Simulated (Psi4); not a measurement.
# MP2/def2-TZVPP (core potential) run of RbI (SMILES [Rb][I])

Aim: the vertical ionisation energy of RbI at MP2/def2-TZVPP (core potential), from 2 runs. 

The results are computed with Psi4 1.11.

2 further runs of the same task are left out: 2 set aside as unsound or not needed.

## 1. Starting point

RbI has 2 atoms, charge 0, and is taken as a singlet. As SMILES, `[Rb][I]`. The bond length is the measured one.

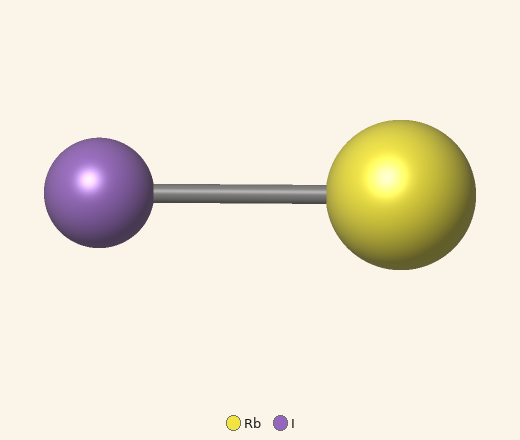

Viewed from a chosen angle; rubidium yellow, iodine purple.

## 2. The energy at MP2/def2-TZVPP (core potential)

input.json reads:

```json
{
 "schema_name": "qcschema_input",
 "schema_version": 1,
 "molecule": {
  "schema_name": "qcschema_molecule",
  "schema_version": 2,
  "symbols": ["Rb", "I"],
  "geometry": [0.0, 0.0, 0.0, 0.0, 0.0, 6.00343124],
  "molecular_charge": 0,
  "molecular_multiplicity": 1,
  "fix_symmetry": "c1",
  "fix_com": true,
  "fix_orientation": true
 },
 "driver": "energy",
 "model": {
  "method": "mp2",
  "basis": "def2-TZVPP"
 },
 "keywords": {
  "puream": true,
  "e_convergence": 1e-09,
  "d_convergence": 1e-08,
  "scf_type": "pk",
  "num_frozen_docc": 4,
  "mp2_type": "conv"
 }
}
```

Run with:

```console
psi4 --qcschema input.json -n 1 --memory 1600MB
```

stdout:

```text
[...]
    !!!  WARNING: ECP capability is in beta. Please check occupations closely.  !!!
[...]
  Running in c1 symmetry.
[...]
  Nuclear repulsion =   37.478567006957171
[...]
  Multiplicity = 1
[...]
  Nalpha       = 17
  Nbeta        = 17
[...]
    Number of basis functions: 90
[...]
   @RHF iter   1:  -320.38608722164918   -3.52076e+00   7.03482e-03 ADIIS/DIIS
[...]
   @RHF iter  10:  -320.55616232704671   -3.96199e-11   8.86541e-09 DIIS
[...]
    Orbital Energies [Eh]
    ---------------------
    Doubly Occupied:
       1A     -7.619272     2A     -5.467716     3A     -5.467383
       4A     -5.467383     5A     -2.161875     6A     -2.161593
       7A     -2.161593     8A     -2.161222     9A     -2.161222
      10A     -1.593753    11A     -0.833530    12A     -0.828229
      13A     -0.828229    14A     -0.760912    15A     -0.292984
      16A     -0.282731    17A     -0.282731
[...]
  @RHF Final Energy:  -320.55616232704671
   => Energetics <=
    Nuclear Repulsion Energy =             37.4785670069571708
    One-Electron Energy =                -635.0047470540001768
    Two-Electron Energy =                 276.9700177199962923
    Total Energy =                       -320.5561623270467067
[...]
 Multipole Moments:
 ------------------------------------------------------------------------------------
     Multipole            Electronic (a.u.)      Nuclear  (a.u.)        Total (a.u.)
 ------------------------------------------------------------------------------------
 L = 1.  Multiply by 2.5417464519 to convert [e a0] to [Debye]
 Dipole X            :         -0.0000000            0.0000000           -0.0000000
 Dipole Y            :         -0.0000000            0.0000000           -0.0000000
 Dipole Z            :       -154.8683134          150.0857810           -4.7825324
 Magnitude           :                                                    4.7825324
[...]
	SCS-MP2 Total Energy (a.u.)        :  -321.08807910680179
	SOS-MP2 Total Energy (a.u.)        :  -321.01841932650524
	SCSN-MP2 Total Energy (a.u.)       :  -320.92396596701252
[...]
	SOS-PI-MP2 Total Energy (a.u.)     :  -321.09546215974831
[...]
	MP2 Total Energy (a.u.)            :  -321.15035583415181
[...]
```

The result, in JSON:

```text
{
 "driver": "energy",
 "model": {
  "method": "mp2",
  "basis": "def2-TZVPP"
 },
 "success": true,
 "return_result": -321.1503558341518,
 "properties": {
  "calcinfo_nbasis": 90,
  "calcinfo_nmo": 90,
  "calcinfo_nalpha": 17,
  "calcinfo_nbeta": 17,
  "calcinfo_natom": 2,
  "nuclear_repulsion_energy": 37.47856700695717,
  "return_energy": -321.1503558341518,
  "scf_one_electron_energy": -635.0047470540002,
  "scf_two_electron_energy": 276.9700177199963,
  "scf_dipole_moment": [-1.2489240046747715e-10, -9.873261184389255e-11, -4.782532418868755],
  "scf_total_energy": -320.5561623270467,
  "scf_iterations": 10,
  "mp2_same_spin_correlation_energy": -0.2089793408896844,
  "mp2_opposite_spin_correlation_energy": -0.3852141662154404,
  "mp2_singles_energy": 0.0,
  "mp2_doubles_energy": -0.5941935071051248,
  "mp2_correlation_energy": -0.5941935071051034,
  "mp2_total_energy": -321.1503558341518
 }
}
```

Run time: 5.7 s. Hardware: 1 thread of AMD EPYC 7R43 (Zen 3), shared host; peak memory 0.46 GiB.

## 3. The doublet cation at the same level

irb.xyz reads:

```xyz
2
IRb
Rb     0.000000     0.000000     0.000000
I      0.000000     0.000000     3.176879
```

run.py reads:

```python
import numpy as np
from ase.calculators.psi4 import Psi4
from ase.io import read

a = read('irb.xyz')
calc = Psi4(atoms=a, method='mp2', basis='def2-TZVPP', memory='1600MB', num_threads=1, charge=1, multiplicity=2, label='irb', reference='uhf')
calc.psi4.set_options({'puream': True, 'e_convergence': 1e-09, 'd_convergence': 1e-08, 'scf_type': 'pk', 'num_frozen_docc': 4, 'mp2_type': 'conv', 'maxiter': 100})
a.calc = calc

print(f'energy: {a.get_potential_energy():.6f} eV')
```

Run with:

```console
python run.py
```

irb.dat:

```text
[...]
    !!!  WARNING: ECP capability is in beta. Please check occupations closely.  !!!
[...]
  Running in c1 symmetry.
[...]
  Nuclear repulsion =   37.478566983744109
[...]
  Multiplicity = 2
[...]
  Nalpha       = 17
  Nbeta        = 16
[...]
    Number of basis functions: 90
[...]
   @UHF iter   1:  -320.23980634436941   -3.37447e+00   5.23316e-03 ADIIS/DIIS
[...]
   @UHF iter  11:  -320.31396624205644   -5.57066e-12   5.08141e-09 DIIS
[...]
   @S^2 Observed:                7.597361281E-01
[...]
    Orbital Energies [Eh]
    ---------------------
    Alpha Occupied:
       1A     -7.922636     2A     -5.785102     3A     -5.763241
       4A     -5.762777     5A     -2.475522     6A     -2.469838
       7A     -2.469261     8A     -2.451985     9A     -2.451878
      10A     -1.756794    11A     -1.091133    12A     -0.989943
      13A     -0.989207    14A     -0.987626    15A     -0.618467
      16A     -0.566719    17A     -0.558609
    Alpha Virtual:
      18A     -0.122610    19A     -0.083850    20A     -0.081507
      21A     -0.076723    22A     -0.055792    23A     -0.055708
      24A     -0.050317    25A     -0.047485    26A     -0.045767
[...]
  @UHF Final Energy:  -320.31396624205644
   => Energetics <=
    Nuclear Repulsion Energy =             37.4785669837441091
    One-Electron Energy =                -626.1674705849245584
    Two-Electron Energy =                 268.3749373591239760
    Total Energy =                       -320.3139662420564377
  UHF NO Occupations:
  HONO-2 :   15  A 1.9994652
  HONO-1 :   16  A 1.9962397
[...]
 Multipole Moments:
 ------------------------------------------------------------------------------------
     Multipole            Electronic (a.u.)      Nuclear  (a.u.)        Total (a.u.)
 ------------------------------------------------------------------------------------
 L = 1.  Multiply by 2.5417464519 to convert [e a0] to [Debye]
 Dipole X            :          0.0000000            0.0000000            0.0000000
 Dipole Y            :          0.0000001            0.0000000            0.0000001
 Dipole Z            :        -30.7208689           27.7943336           -2.9265353
 Magnitude           :                                                    2.9265353
[...]
	SCS-MP2 Total Energy (a.u.)        :  -320.81429976258249
	SOS-MP2 Total Energy (a.u.)        :  -320.74883735236477
	SCSN-MP2 Total Energy (a.u.)       :  -320.65960776800597
[...]
	SOS-PI-MP2 Total Energy (a.u.)     :  -320.82131587074952
[...]
	MP2 Total Energy (a.u.)            :  -320.87274606463319
[...]
```

The script printed:

```text
energy: -8731.392158 eV
```

Wall time 7.5 s (1 thread of AMD EPYC 7R43 (Zen 3), shared host); peak memory 0.48 GiB.

## 4. What came out

Level: MP2/def2-TZVPP (core potential), 4 core orbitals frozen.

```
                                                                  quantity          value
                                                 singlet RbI: total energy  -321.15036 Eh
                          singlet RbI: HOMO energy (Hartree–Fock orbitals)       -7.69 eV
                          singlet RbI: LUMO energy (Hartree–Fock orbitals)       -0.41 eV
                        singlet RbI: HOMO–LUMO gap (Hartree–Fock orbitals)        7.29 eV
                  singlet RbI: correlation energy (4 core orbitals frozen)     -594.2 mEh
                                              doublet cation: total energy  -320.87275 Eh
doublet cation: HOMO energy (Hartree–Fock orbitals) (highest over α and β)      -14.72 eV
 doublet cation: LUMO energy (Hartree–Fock orbitals) (lowest over α and β)       -5.68 eV
               doublet cation: correlation energy (4 core orbitals frozen)     -558.8 mEh
                         doublet cation: ⟨S²⟩ of the reference determinant          0.760
                        vertical ionisation energy (to the doublet cation)       7.554 eV
```

In words: Removing an electron at fixed nuclei costs 7.55 eV (174 kcal/mol).
